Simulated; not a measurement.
# What relaxation does to SiO₂ glass

A SiO₂ glass at 2.20 g/cm³. 96 atoms were held at 5000 K as a melt, then quenched to 300 K at 50 K/ps, with the pair potential of Pedone and co-workers (2006). After that cell and atoms were relaxed with PBE, which took the density from 2.20 to 2.28 g/cm³. The plots compare the cell that the potential left with the relaxed one, as smoothed shares.

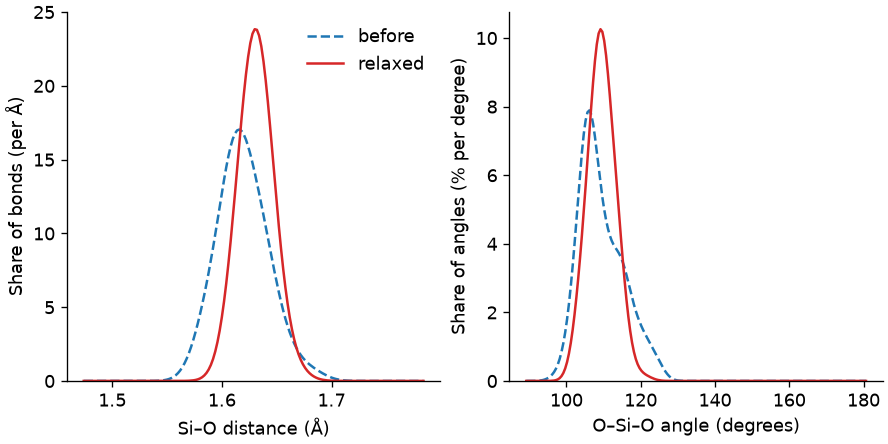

The mean Si–O bond goes from 1.619 to 1.631 Å, and its spread from 0.021 to 0.012 Å. The O–Si–O angles average 109.4° before and 109.5° after, with standard deviations of 5.8° and 3.4°. The relaxation frees 43 meV per atom. No Si atom changes its number of O neighbours.

Values given without a source come from calculations.

Run times and hardware (PBE, SiO2, 96 atoms, k-mesh 1×1×1, cutoff 420 eV), all on 4 threads of Arm Neoverse V2, shared host:

| run | wall time |
| --- | --- |
| SCF | 13 s |
| cell relaxation | 2 min |
